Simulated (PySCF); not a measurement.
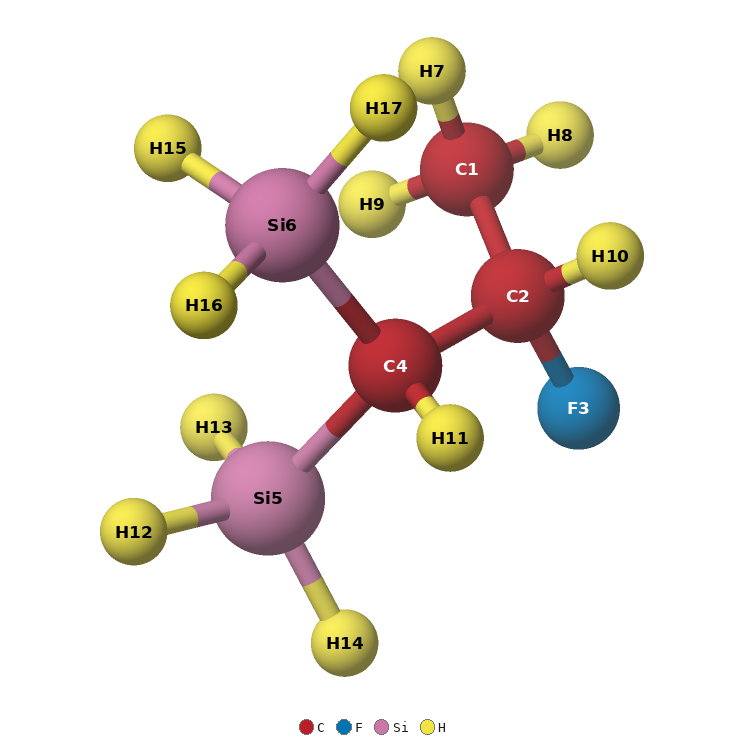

The computed structure is the end point of a PBE0-D3(BJ)/def2-SVP optimisation. No frequency run is at hand to confirm it as a minimum. Properties computed with B3LYP/pcJ-1 indirect spin-spin coupling, non-relativistic, gas phase (PySCF 2.14.0). Isotopes: 13C, 19F, 1H, 29Si.

Give the spin–spin coupling constants of these pairs, with the number of bonds between them: C2/F3, C4/Si6, C2/Si6, F3/H10, Si5/Si6, Si5/H11, C1/Si6, F3/Si5, F3/Si6, Si5/H15, Si5/H10, Si6/H14.

| pair | bonds apart | J (Hz) |
| --- | --- | --- |
| C2, F3 | 1 | −226.0 |
| C4, Si6 | 1 | −42.2 |
| C2, Si6 | 2 | −2.5 |
| F3, H10 | 2 | 59.3 |
| Si5, Si6 | 2 | −2.1 |
| Si5, H11 | 2 | 9.3 |
| C1, Si6 | 3 | −2.3 |
| F3, Si5 | 3 | −23.5 |
| F3, Si6 | 3 | −18.7 |
| Si5, H15 | 3 | −4.0 |
| Si5, H10 | 3 | −9.5 |
| Si6, H14 | 3 | −11.1 |

Density functionals are unreliable for couplings to fluorine, so those rows may be far off.

Run time: the B3LYP/pcJ-1 indirect spin-spin coupling run behind this (17 atoms in its input) took 1.9 min on one thread (processor not recorded).
